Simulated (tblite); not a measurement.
**Geometry relaxation, with input and output: C$_{4}$H$_{14}$O$_{3}$Si$_{2}$ (part 1 of 2)**

The run: geometry relaxation of C$_{4}$H$_{14}$O$_{3}$Si$_{2}$. Method and program: GFN2-xTB geometry optimisation, gas phase (tblite 0.8.0).

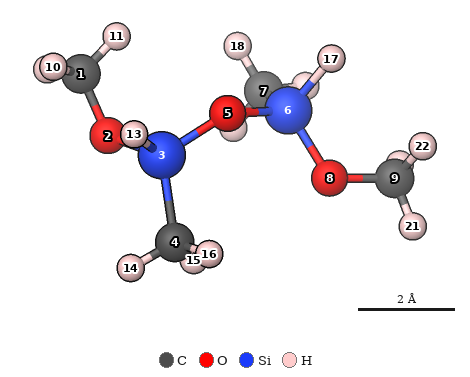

Fig. 1: The structure as given in the input (ball-and-stick view, seen at a tilt; atoms are numbered from 1 in the order of the input). Bond lengths as drawn: C–H 1.08 to 1.11 Å, C–O 1.41 to 1.42 Å, C–Si 1.85 to 1.86 Å, H–Si 1.49 to 1.50 Å and O–Si 1.65 to 1.68 Å.

Input:
```
{"job": {"xc": "GFN2-xTB", "basis": "xTB", "kind": "relax"}, "charge": 0, "multiplicity": 1}
C     -2.794600     1.923900    -0.052500
O     -2.253000     0.844700    -0.785100
Si    -1.788000    -0.527800     0.074500
C     -1.559300    -1.980100    -1.047500
O     -0.465200    -0.175200     0.995200
Si     1.147500     0.124700     0.793100
C      1.487700     1.647100    -0.217300
O      1.893000    -1.225800     0.167600
C      3.283800    -1.408900     0.372000
H     -3.739100     1.636800     0.452500
H     -2.092600     2.324900     0.676200
H     -3.041000     2.721300    -0.761900
H     -2.908900    -0.833700     1.016900
H     -2.472500    -2.217400    -1.591100
H     -0.770900    -1.795100    -1.770600
H     -1.285100    -2.875500    -0.451600
H      1.725300     0.347200     2.148700
H      1.002200     2.515900     0.226600
H      2.559700     1.851200    -0.267600
H      1.115300     1.531900    -1.228400
H      3.576600    -2.332800    -0.110400
H      3.513200    -1.487500     1.439200
H      3.861100    -0.582600    -0.068500
```

The first line tells a small driver script what to run in tblite; the rest is the geometry in Å.

Run on 1 CPU thread, shared host.

Command:
```bash
OMP_NUM_THREADS=1 python <driver script> task.json out
```

The program's output:
```
step      E/eV     max force
  0    -858.12187    1.519
  1    -858.22952    0.736
  2    -858.26556    0.407
  3    -858.28781    0.419
  4    -858.30824    0.409
  5    -858.32859    0.397
  6    -858.35170    0.402
  7    -858.37304    0.323
  8    -858.39043    0.277
  9    -858.40309    0.221
 10    -858.41194    0.184
 11    -858.41969    0.187
 12    -858.42768    0.199
 13    -858.43465    0.187
 14    -858.44003    0.172
 15    -858.44465    0.179
 16    -858.44976    0.198
 17    -858.45519    0.164
 18    -858.46005    0.179
 19    -858.46427    0.146
 20    -858.46865    0.144
 21    -858.47382    0.173
 22    -858.47944    0.139
 23    -858.48402    0.139
 24    -858.48736    0.129
 25    -858.49042    0.122
 26    -858.49312    0.112
 27    -858.49513    0.084
 28    -858.49669    0.095
 29    -858.49805    0.091
 30    -858.49921    0.070
 31    -858.50010    0.061
 32    -858.50078    0.046
 33    -858.50139    0.062
 34    -858.50196    0.057
 35    -858.50252    0.055
 36    -858.50315    0.059
 37    -858.50385    0.055
 38    -858.50448    0.049
 39    -858.50498    0.048
 40    -858.50538    0.038
 41    -858.50538    0.038
 42    -858.50554    0.036
 43    -858.50603    0.027
 44    -858.50613    0.027
 45    -858.50638    0.022
 46    -858.50649    0.023
 47    -858.50666    0.025
 48    -858.50683    0.035
 49    -858.50706    0.038
 50    -858.50730    0.034
 51    -858.50756    0.034
 52    -858.50782    0.030
 53    -858.50809    0.030
 54    -858.50834    0.032
 55    -858.50861    0.039
 56    -858.50888    0.037
 57    -858.50918    0.035
 58    -858.50951    0.034
 59    -858.50983    0.037
 60    -858.51009    0.037
 61    -858.51029    0.027
 62    -858.51048    0.030
 63    -858.51068    0.030
 64    -858.51089    0.030
 65    -858.51107    0.030
 66    -858.51123    0.027
 67    -858.51142    0.029
 68    -858.51166    0.039
 69    -858.51189    0.034
 70    -858.51207    0.026
 71    -858.51221    0.029
 72    -858.51235    0.026
 73    -858.51253    0.029
 74    -858.51270    0.026
 75    -858.51281    0.018
 76    -858.51289    0.017
 77    -858.51295    0.022
 78    -858.51304    0.023
 79    -858.51314    0.026
 80    -858.51325    0.026
 81    -858.51336    0.024
 82    -858.51348    0.024
 83    -858.51359    0.019
 84    -858.51366    0.015
 85    -858.51372    0.017
 86    -858.51376    0.015
 87    -858.51382    0.018
 88    -858.51388    0.019
 89    -858.51394    0.015
 90    -858.51400    0.017
 91    -858.51406    0.017
 92    -858.51413    0.015
 93    -858.51418    0.015
 94    -858.51422    0.015
 95    -858.51426    0.015
 96    -858.51432    0.017
 97    -858.51440    0.016
 98    -858.51447    0.017
 99    -858.51452    0.017
100    -858.51459    0.016
101    -858.51467    0.020
102    -858.51475    0.018
103    -858.51483    0.018
104    -858.51489    0.018
105    -858.51495    0.018
106    -858.51503    0.020
107    -858.51511    0.015
108    -858.51515    0.009
109    -858.51517    0.010
110    -858.51519    0.014
111    -858.51521    0.010
112    -858.51524    0.011
113    -858.51527    0.013
114    -858.51531    0.017
115    -858.51536    0.019
116    -858.51541    0.014
117    -858.51546    0.014
118    -858.51550    0.015
119    -858.51555    0.015
120    -858.51559    0.012
121    -858.51563    0.017
122    -858.51568    0.021
123    -858.51576    0.026
124    -858.51586    0.026
125    -858.51595    0.020
126    -858.51601    0.015
127    -858.51604    0.013
128    -858.51606    0.009
129    -858.51608    0.008
130    -858.51610    0.008
131    -858.51610    0.007
132    -858.51611    0.006
133    -858.51611    0.005
134    -858.51613    0.005
135    -858.51613    0.007
136    -858.51614    0.007
137    -858.51616    0.007
138    -858.51618    0.009
139    -858.51621    0.010
140    -858.51624    0.013
141    -858.51626    0.013
142    -858.51627    0.012
143    -858.51629    0.010
144    -858.51632    0.011
145    -858.51636    0.015
146    -858.51639    0.014
147    -858.51643    0.012
148    -858.51646    0.013
149    -858.51650    0.013
150    -858.51652    0.012
151    -858.51655    0.009
152    -858.51656    0.008
153    -858.51657    0.009
154    -858.51659    0.007
155    -858.51660    0.009
156    -858.51661    0.012
157    -858.51663    0.013
158    -858.51664    0.010
159    -858.51666    0.008
160    -858.51668    0.007
161    -858.51669    0.007
162    -858.51670    0.007
163    -858.51670    0.006
164    -858.51671    0.007
165    -858.51673    0.007
166    -858.51674    0.008
167    -858.51675    0.009
168    -858.51676    0.008
169    -858.51677    0.009
170    -858.51679    0.008
171    -858.51680    0.006
172    -858.51681    0.006
173    -858.51682    0.008
174    -858.51684    0.009
175    -858.51685    0.008
176    -858.51687    0.008
177    -858.51688    0.006
178    -858.51688    0.005
179    -858.51689    0.006
180    -858.51690    0.005
181    -858.51690    0.004
```

Trajectory as extended XYZ (Å, eV, eV/Å), 12 frames, from step=0 to step=181:
```
23
Properties=species:S:1:pos:R:3:forces:R:3 step=0 energy=-858.12187
C    -2.7946    1.9239   -0.0525   -0.4880   0.1070  -0.4320
O    -2.2530    0.8447   -0.7851    0.1660  -0.7640   1.0600
Si   -1.7880   -0.5278    0.0745   -0.5950   1.3040   0.5020
C    -1.5593   -1.9801   -1.0475    0.2220  -0.9210  -0.2880
O    -0.4652   -0.1752    0.9952    0.5030  -0.0640  -0.5220
Si    1.1475    0.1247    0.7931   -0.2270  -1.2780   0.7860
C     1.4877    1.6471   -0.2173    0.1560   0.6010  -0.2930
O     1.8930   -1.2258    0.1676    0.1150   0.6800   0.4910
C     3.2838   -1.4089    0.3720   -0.3230   0.1720  -0.1390
H    -3.7391    1.6368    0.4525    0.5270   0.0150  -0.1210
H    -2.0926    2.3249    0.6762    0.0640  -0.1660   0.1040
H    -3.0410    2.7213   -0.7619    0.0900  -0.1110  -0.0420
H    -2.9089   -0.8337    1.0169    0.5460   0.1760  -0.0520
H    -2.4725   -2.2174   -1.5911    0.1520   0.0220   0.0400
H    -0.7709   -1.7951   -1.7706    0.0070  -0.1610  -0.0150
H    -1.2851   -2.8755   -0.4516   -0.1160   0.6520  -0.4410
H     1.7253    0.3472    2.1487   -0.4420  -0.1260  -0.1850
H     1.0022    2.5159    0.2266    0.0950  -0.0500  -0.1530
H     2.5597    1.8512   -0.2676   -0.2040   0.0390  -0.0520
H     1.1153    1.5319   -1.2284   -0.0130   0.1190  -0.1450
H     3.5766   -2.3328   -0.1104   -0.0300  -0.2040  -0.1570
H     3.5132   -1.4875    1.4392   -0.0400   0.1240  -0.1140
H     3.8611   -0.5826   -0.0685   -0.1680  -0.1640   0.1700
23
Properties=species:S:1:pos:R:3:forces:R:3 step=16 energy=-858.44976
C    -2.7953    1.9331   -0.0824    0.0140  -0.0420  -0.0070
O    -2.3156    0.7584   -0.6814   -0.0680  -0.0120  -0.0200
Si   -1.7985   -0.5587    0.1253   -0.0500   0.1050   0.0760
C    -1.5635   -1.9668   -1.1001   -0.0020   0.0160  -0.0220
O    -0.4147   -0.2491    0.9175    0.0290   0.0620  -0.0600
Si    1.1454    0.1465    0.8597    0.0830  -0.1200   0.1340
C     1.4855    1.6699   -0.2170   -0.0140   0.0260  -0.0230
O     1.9066   -1.1701    0.2810    0.0460  -0.0220   0.0300
C     3.2776   -1.4246    0.3604   -0.0030   0.0000  -0.0060
H    -3.7306    1.7233    0.4443    0.0340   0.0590  -0.0120
H    -2.0721    2.3306    0.6355   -0.0160  -0.0260  -0.0530
H    -2.9805    2.6744   -0.8632    0.0460  -0.0930   0.0060
H    -2.6651   -0.8368    1.2656   -0.1110  -0.1000   0.0330
H    -2.4547   -2.2125   -1.6616   -0.1060   0.0270  -0.0070
H    -0.7725   -1.7534   -1.8086    0.0690   0.0380  -0.0380
H    -1.2693   -2.8455   -0.5379    0.0230  -0.0450  -0.0260
H     1.4380    0.3381    2.2798    0.0690   0.0900   0.0350
H     1.0050    2.5561    0.1775   -0.0660   0.0770   0.0610
H     2.5421    1.8957   -0.3101    0.0990  -0.0340   0.0430
H     1.1000    1.5180   -1.2196   -0.0560  -0.0290  -0.1030
H     3.4896   -2.3618   -0.1568   -0.0560   0.0310  -0.0210
H     3.5862   -1.5202    1.4052    0.0200   0.0320  -0.0390
H     3.8517   -0.6176   -0.1032    0.0160  -0.0390   0.0190
23
Properties=species:S:1:pos:R:3:forces:R:3 step=32 energy=-858.50078
C    -2.7895    1.9005   -0.1237    0.0140   0.0140   0.0100
O    -2.4784    0.6276   -0.6067    0.0300  -0.0130  -0.0180
Si   -1.8129   -0.6137    0.2024    0.0110  -0.0070   0.0040
C    -1.5806   -1.9276   -1.1272    0.0040  -0.0320  -0.0200
O    -0.4107   -0.1985    0.9165    0.0070   0.0180   0.0040
Si    1.1572    0.1880    0.9376    0.0020  -0.0030   0.0110
C     1.4855    1.6803   -0.1942    0.0050  -0.0200   0.0070
O     1.9294   -1.1472    0.4299   -0.0410  -0.0010   0.0110
C     3.2917   -1.4372    0.3584   -0.0330   0.0090  -0.0020
H    -3.7275    1.8735    0.4355   -0.0150  -0.0020   0.0100
H    -2.0015    2.2720    0.5336    0.0270   0.0240   0.0030
H    -2.9005    2.5693   -0.9781    0.0030   0.0140  -0.0060
H    -2.6213   -0.9998    1.3571   -0.0020  -0.0330   0.0320
H    -2.4939   -2.1200   -1.6777   -0.0300   0.0100  -0.0050
H    -0.8138   -1.6406   -1.8392    0.0140   0.0130  -0.0150
H    -1.2672   -2.8577   -0.6684    0.0230  -0.0350   0.0110
H     1.4265    0.4727    2.3493    0.0050   0.0050  -0.0190
H     1.0010    2.5783    0.1780   -0.0010  -0.0160  -0.0190
H     2.5448    1.9027   -0.2931    0.0000  -0.0120   0.0080
H     1.0938    1.4850   -1.1903    0.0100   0.0390  -0.0050
H     3.4036   -2.3717   -0.1935    0.0210   0.0030  -0.0050
H     3.7137   -1.5618    1.3592   -0.0200   0.0200   0.0030
H     3.8461   -0.6473   -0.1552   -0.0330   0.0060  -0.0010
23
Properties=species:S:1:pos:R:3:forces:R:3 step=49 energy=-858.50706
C    -2.7691    1.8974   -0.1223    0.0100  -0.0020   0.0060
O    -2.4694    0.6172   -0.5947   -0.0200  -0.0060  -0.0320
Si   -1.8106   -0.6301    0.2094   -0.0050   0.0120   0.0070
C    -1.5781   -1.9328   -1.1326    0.0050   0.0010   0.0030
O    -0.4230   -0.1879    0.9349    0.0090   0.0000   0.0190
Si    1.1446    0.1903    0.9390    0.0140   0.0100   0.0030
C     1.4932    1.6751   -0.1956   -0.0060  -0.0070   0.0040
O     1.8960   -1.1584    0.4360   -0.0060   0.0010   0.0110
C     3.2626   -1.4247    0.3565   -0.0070   0.0020  -0.0030
H    -3.7030    1.8806    0.4455    0.0080   0.0080  -0.0080
H    -1.9728    2.2721    0.5241    0.0160   0.0080  -0.0030
H    -2.8825    2.5564   -0.9850   -0.0020   0.0030   0.0230
H    -2.6092   -1.0402    1.3627   -0.0200  -0.0140   0.0200
H    -2.4986   -2.1197   -1.6746    0.0050  -0.0070   0.0000
H    -0.8206   -1.6300   -1.8489    0.0020  -0.0120  -0.0090
H    -1.2553   -2.8666   -0.6861    0.0100  -0.0060  -0.0140
H     1.4349    0.4923    2.3424   -0.0080  -0.0090   0.0010
H     1.0081    2.5739    0.1738    0.0120   0.0010  -0.0220
H     2.5558    1.8904   -0.2774   -0.0190  -0.0050   0.0010
H     1.1135    1.4894   -1.1982    0.0160   0.0160   0.0030
H     3.3902   -2.3600   -0.1907    0.0150   0.0100   0.0070
H     3.6920   -1.5319    1.3565   -0.0120   0.0040  -0.0130
H     3.7966   -0.6259   -0.1646   -0.0160  -0.0070  -0.0060
```

Run time: the GFN2-xTB geometry optimisation behind this (23 atoms in its input) took 1.8 s of wall time on one thread of Arm Neoverse V1. The machine was shared with other jobs.
